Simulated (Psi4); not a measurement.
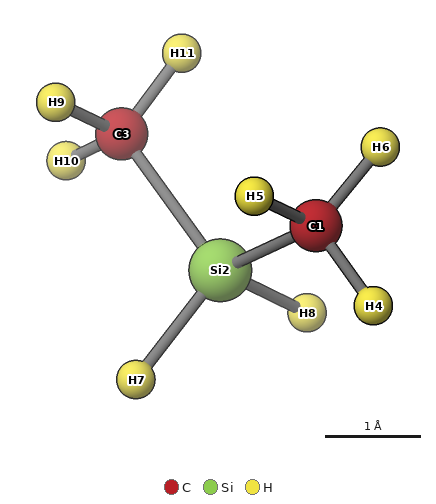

**Figure 1.** The structure as given in the input (ball-and-stick view, seen at a tilt; atoms are numbered from 1 in the order of the input). Bond lengths as drawn: C–H 1.09 Å, C–Si 1.87 Å and H–Si 1.49 Å.

Run report: C2H8Si, single-point calculation

The run: single-point calculation of C2H8Si. Method and program: MP2/aug-cc-pVDZ, RHF (Psi4 1.11).

The geometry comes from this level: PBE0-D4/def2-TZVP.

## Input file (run.py)
```python
import psi4

psi4.set_memory(1600000000)
psi4.set_num_threads(1)
psi4.core.set_output_file('output.dat', False)

m = psi4.geometry("""
C     -1.050200     0.967200    -0.661200
Si    -0.309200    -0.653200    -0.087600
C      1.346600    -0.392300     0.745700
H     -2.015800     0.806900    -1.146100
H     -0.391700     1.464600    -1.377800
H     -1.204900     1.644900     0.182100
H     -0.139900    -1.564200    -1.256100
H     -1.245100    -1.319300     0.863300
H      2.058200     0.075200     0.060400
H      1.772600    -1.342000     1.077400
H      1.244800     0.255200     1.620300
symmetry c1
""")

psi4.set_options({
    'basis': 'aug-cc-pVDZ',
    'scf_type': 'df',
    'num_frozen_docc': 7,
    'guess': 'core',
})

energy_value = psi4.energy("mp2")
print(f'mp2 energy: {energy_value:.10f} Eh')
```

Run on 1 thread of Intel Xeon @ 2.90GHz (Ice Lake), 16 GiB of memory available, shared host.

Run as:
```bash
python run.py
```

## The program's output
```
=> Loading Basis Set <=

    Name: AUG-CC-PVDZ
    Role: ORBITAL
    Keyword: BASIS

         ---------------------------------------------------------
                                   SCF
                              RHF Reference
                        1 Threads,   1525 MiB Core
         ---------------------------------------------------------

  ==> Geometry <==

    Molecular point group: c1
    Full point group: C1

    Geometry (in Angstrom), charge = 0, multiplicity = 1:

       Center              X                  Y                   Z               Mass
    ------------   -----------------  -----------------  -----------------  -----------------
         C           -0.966674129046     1.156313111742    -0.637663923824    12.000000000000
         SI          -0.225674129046    -0.464086888258    -0.064063923824    27.976926534650
         C            1.430125870954    -0.203186888258     0.769236076176    12.000000000000
         H           -1.932274129046     0.996013111742    -1.122563923824     1.007825032230
         H           -0.308174129046     1.653713111742    -1.354263923824     1.007825032230
         H           -1.121374129046     1.834013111742     0.205636076176     1.007825032230
         H           -0.056374129046    -1.375086888258    -1.232563923824     1.007825032230
         H           -1.161574129046    -1.130186888258     0.886836076176     1.007825032230
         H            2.141725870954     0.264313111742     0.083936076176     1.007825032230
         H            1.856125870954    -1.152886888258     1.100936076176     1.007825032230
         H            1.328325870954     0.444313111742     1.643836076176     1.007825032230

  Running in c1 symmetry.

  Rotational constants: A =      0.56144  B =      0.19688  C =      0.16283 [cm^-1]
  Rotational constants: A =  16831.47247  B =   5902.31156  C =   4881.57153 [MHz]
  Nuclear repulsion =  114.158504220796615

  Charge       = 0
  Multiplicity = 1
  Electrons    = 34
  Nalpha       = 17
  Nbeta        = 17

  ==> Algorithm <==

  SCF Algorithm Type is DF.
  DIIS enabled.
  MOM disabled.
  Fractional occupation disabled.
  Guess Type is CORE.
  Energy threshold   = 1.00e-08
  Density threshold  = 1.00e-08
  Integral threshold = 1.00e-12

  ==> Primary Basis <==

  Basis Set: AUG-CC-PVDZ
    Blend: AUG-CC-PVDZ
    Number of shells: 69
    Number of basis functions: 145
    Number of Cartesian functions: 151
    Spherical Harmonics?: true
    Max angular momentum: 2

   => Loading Basis Set <=

    Name: (AUG-CC-PVDZ AUX)
    Role: JKFIT
    Keyword: DF_BASIS_SCF

  ==> Integral Setup <==

  DFHelper Memory: AOs need 0.093 GiB; user supplied 1.118 GiB.
  SCF_SUBTYPE=INCORE selected. In-core MEM_DF algorithm will be used.
  Using in-core AOs.

  ==> MemDFJK: Density-Fitted J/K Matrices <==

    J tasked:                   Yes
    K tasked:                   Yes
    wK tasked:                   No
    Memory [MiB]:              1144
    Algorithm:                 Core
    Schwarz Cutoff:           1E-12
    Mask sparsity (%):       0.0000
    Fitting Condition:        1E-10

   => Auxiliary Basis Set <=

  Basis Set: (AUG-CC-PVDZ AUX)
    Blend: AUG-CC-PVDZ-JKFIT
    Number of shells: 192
    Number of basis functions: 556
    Number of Cartesian functions: 632
    Spherical Harmonics?: true
    Max angular momentum: 3

  Minimum eigenvalue in the overlap matrix is 1.6970269615E-04.
  Reciprocal condition number of the overlap matrix is 1.3441140408E-05.
    Using symmetric orthogonalization.

  ==> Pre-Iterations <==

  SCF Guess: Core (One-Electron) Hamiltonian.

   -------------------------------------------------------
    Irrep   Nso     Nmo     Nalpha   Nbeta   Ndocc  Nsocc
   -------------------------------------------------------
     A        145     145      17      17      17       0
   -------------------------------------------------------
    Total     145     145      17      17      17       0
   -------------------------------------------------------

  ==> Iterations <==

                           Total Energy        Delta E     RMS |[F,P]|

   @DF-RHF iter   1:  -346.43113924463592   -3.46431e+02   2.85405e-02 ADIIS/DIIS
   @DF-RHF iter   2:  -349.38885154650575   -2.95771e+00   2.44698e-02 ADIIS/DIIS
   @DF-RHF iter   3:  -368.94709412837358   -1.95582e+01   5.39238e-03 ADIIS/DIIS
   @DF-RHF iter   4:  -369.30557705436917   -3.58483e-01   1.48445e-03 ADIIS/DIIS
   @DF-RHF iter   5:  -369.34123669191467   -3.56596e-02   3.42083e-04 ADIIS/DIIS
   @DF-RHF iter   6:  -369.34324155983273   -2.00487e-03   5.92685e-05 DIIS
   @DF-RHF iter   7:  -369.34334734942496   -1.05790e-04   1.36723e-05 DIIS
   @DF-RHF iter   8:  -369.34335260793006   -5.25851e-06   3.66362e-06 DIIS
   @DF-RHF iter   9:  -369.34335295976445   -3.51834e-07   7.68215e-07 DIIS
   @DF-RHF iter  10:  -369.34335297357876   -1.38143e-08   1.24057e-07 DIIS
   @DF-RHF iter  11:  -369.34335297405164   -4.72880e-10   2.26913e-08 DIIS
   @DF-RHF iter  12:  -369.34335297406693   -1.52909e-11   6.68161e-09 DIIS
  Energy and wave function converged.

  ==> Post-Iterations <==

    Orbital Energies [Eh]
    ---------------------

    Doubly Occupied:

       1A    -68.768278     2A    -11.210272     3A    -11.210256
       4A     -6.115867     5A     -4.222066     6A     -4.221988
       7A     -4.221847     8A     -0.959719     9A     -0.928774
      10A     -0.671641    11A     -0.570598    12A     -0.566133
      13A     -0.545479    14A     -0.544937    15A     -0.450817
      16A     -0.445526    17A     -0.439251

    Virtual:

      18A      0.034736    19A      0.047166    20A      0.051116
      21A      0.051388    22A      0.070896    23A      0.071734
      24A      0.077553    25A      0.084080    26A      0.087189
      27A      0.098688    28A      0.121877    29A      0.151663
      30A      0.157555    31A      0.163534    32A      0.168780
      33A      0.171561    34A      0.173228    35A      0.182041
      36A      0.192658    37A      0.207319    38A      0.220955
      39A      0.227893    40A      0.251409    41A      0.253768
      42A      0.257561    43A      0.264839    44A      0.311671
      45A      0.313092    46A      0.356002    47A      0.359002
      48A      0.372142    49A      0.414663    50A      0.418636
      51A      0.427190    52A      0.438467    53A      0.439954
      54A      0.446950    55A      0.458656    56A      0.467378
      57A      0.468519    58A      0.479658    59A      0.487820
      60A      0.496043    61A      0.514451    62A      0.520209
      63A      0.538481    64A      0.539064    65A      0.544279
      66A      0.545085    67A      0.572905    68A      0.577639
      69A      0.593887    70A      0.600022    71A      0.601150
      72A      0.624973    73A      0.654167    74A      0.656550
      75A      0.681425    76A      0.694219    77A      0.698250
      78A      0.700882    79A      0.718159    80A      0.719843
      81A      0.729738    82A      0.735710    83A      0.753028
      84A      0.773861    85A      0.827138    86A      0.851009
      87A      0.858228    88A      0.908624    89A      0.915199
      90A      0.985478    91A      0.999332    92A      1.036061
      93A      1.061650    94A      1.069699    95A      1.089954
      96A      1.122444    97A      1.140137    98A      1.163257
      99A      1.197372   100A      1.208829   101A      1.223883
     102A      1.401255   103A      1.401602   104A      1.407946
     105A      1.421879   106A      1.424139   107A      1.541783
     108A      1.544136   109A      1.556252   110A      1.763660
     111A      1.804367   112A      1.845737   113A      1.846100
     114A      1.893958   115A      1.914675   116A      1.922117
     117A      1.954974   118A      2.012476   119A      2.034604
     120A      2.040870   121A      2.080030   122A      2.081784
     123A      2.141585   124A      2.147031   125A      2.181534
     126A      2.188946   127A      2.220755   128A      2.229930
     129A      2.231536   130A      2.234943   131A      2.267113
     132A      2.351860   133A      2.431169   134A      2.432937
     135A      2.486138   136A      2.530936   137A      2.552423
     138A      2.607492   139A      2.610415   140A      2.844611
     141A      2.869180   142A      2.977497   143A      2.981003
     144A      2.986899   145A      3.039901

    Final Occupation by Irrep:
              A
    DOCC [    17 ]
    NA   [    17 ]
    NB   [    17 ]

  @DF-RHF Final Energy:  -369.34335297406693

   => Energetics <=

    Nuclear Repulsion Energy =            114.1585042207966154
    One-Electron Energy =                -734.8168174042066312
    Two-Electron Energy =                 251.3149602093430417
    Total Energy =                       -369.3433529740669314

Computation Completed

Properties will be evaluated at   0.000000,   0.000000,   0.000000 [a0]

Properties computed using the SCF density matrix

 Multipole Moments:

 ------------------------------------------------------------------------------------
     Multipole            Electronic (a.u.)      Nuclear  (a.u.)        Total (a.u.)
 ------------------------------------------------------------------------------------

 L = 1.  Multiply by 2.5417464519 to convert [e a0] to [Debye]
 Dipole X            :         -0.5680599            0.6948138            0.1267539
 Dipole Y            :         -1.1669874            1.4281526            0.2611652
 Dipole Z            :         -0.1611832            0.1971487            0.0359655
 Magnitude           :                                                    0.2925189

 ------------------------------------------------------------------------------------

	total time  =          3 seconds =       0.05 minutes

  //>>>>>>>>>>>>>>>>>>>>>>>>>>>>>>>>>>>//
  //               DFMP2               //
  //<<<<<<<<<<<<<<<<<<<<<<<<<<<<<<<<<<<//

   => Loading Basis Set <=

    Name: (AUG-CC-PVDZ AUX)
    Role: RIFIT
    Keyword: DF_BASIS_MP2

	 --------------------------------------------------------
	                          DF-MP2
	      2nd-Order Density-Fitted Moller-Plesset Theory
	              RMP2 Wavefunction,   1 Threads

	 --------------------------------------------------------

   => Auxiliary Basis Set <=

  Basis Set: (AUG-CC-PVDZ AUX)
    Blend: AUG-CC-PVDZ-RI
    Number of shells: 144
    Number of basis functions: 420
    Number of Cartesian functions: 482
    Spherical Harmonics?: true
    Max angular momentum: 3

	 --------------------------------------------------------
	                 NBF =   145, NAUX =   420
	 --------------------------------------------------------
	   CLASS    FOCC     OCC    AOCC    AVIR     VIR    FVIR
	   PAIRS       7      17      10     128     128       0
	 --------------------------------------------------------

	-----------------------------------------------------------
	 ==================> DF-MP2 Energies <====================
	-----------------------------------------------------------
	 Reference Energy          =    -369.3433529740669314 [Eh]
	 Singles Energy            =      -0.0000000000000000 [Eh]
	 Same-Spin Energy          =      -0.0852933406442114 [Eh]
	 Opposite-Spin Energy      =      -0.3346094807979982 [Eh]
	 Correlation Energy        =      -0.4199028214422096 [Eh]
	 Total Energy              =    -369.7632557955091670 [Eh]
	-----------------------------------------------------------
	 ================> DF-SCS-MP2 Energies <==================
	-----------------------------------------------------------
	 SCS Same-Spin Scale       =       0.3333333333333333 [-]
	 SCS Opposite-Spin Scale   =       1.2000000000000000 [-]
	 SCS Same-Spin Energy      =      -0.0284311135480705 [Eh]
	 SCS Opposite-Spin Energy  =      -0.4015313769575978 [Eh]
	 SCS Correlation Energy    =      -0.4299624905056683 [Eh]
	 SCS Total Energy          =    -369.7733154645725904 [Eh]
	-----------------------------------------------------------

	total time  =          0 seconds =       0.00 minutes
```

## Standard output
```
mp2 energy: -369.7632557955 Eh
```

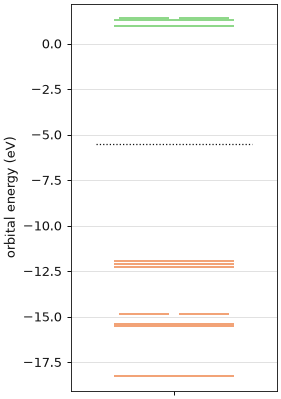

**Figure 2.** Orbital energies near the frontier (SCF reference); the dotted line parts filled from empty levels, and levels within 0.02 eV of each other stand side by side. Highest filled −11.95 eV, lowest empty 0.95 eV, 12.90 eV apart.

## Key numbers

- outcome: converged
- total energy: −369.763256 hartree
- SCF energy: −369.343353 hartree
- MP2 energy: −369.763256 hartree
- correlation energy: −0.419903 hartree
- basis functions: 145
- HOMO of the SCF reference: −11.95 eV
- LUMO of the SCF reference: 0.95 eV
- wall time: 4.8 s
- peak memory: 0.32 GiB
